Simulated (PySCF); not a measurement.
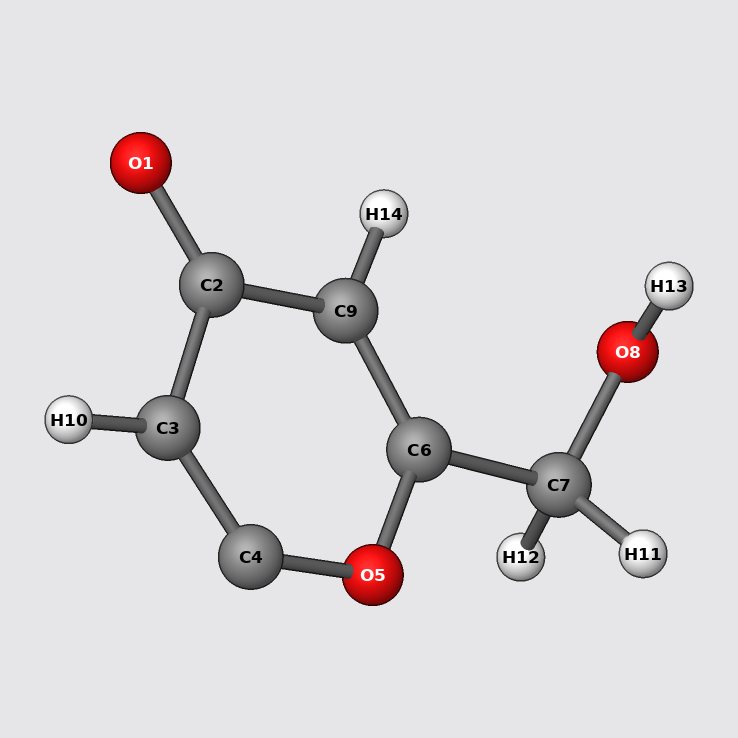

The questions are on Mulliken spin populations. The species is neutral and a spin doublet. The computed structure is the end point of a GFN2-xTB optimisation. No frequency run is at hand to confirm it as a minimum. Method: UKS B3LYP, pcH-1 on C H O, non-relativistic (PySCF 2.14.0).

Give the Mulliken spin populations atom by atom.

```tsv
atom	value (e)
O1	0.05
C2	0.05
C3	−0.08
C4	0.90
O5	0.01
C6	0.04
C7	0.01
O8	0.00
C9	0.00
H10	0.02
H11	0.00
H12	0.00
H13	0.00
H14	0.01
```

Mulliken values depend strongly on the basis set.

Timing: the PySCF run behind this (14 atoms in its input) needed 52 s of wall time on one thread of AMD EPYC 9B14, with a peak memory of 1.1 GiB. The host was shared with other jobs, which can slow a run.
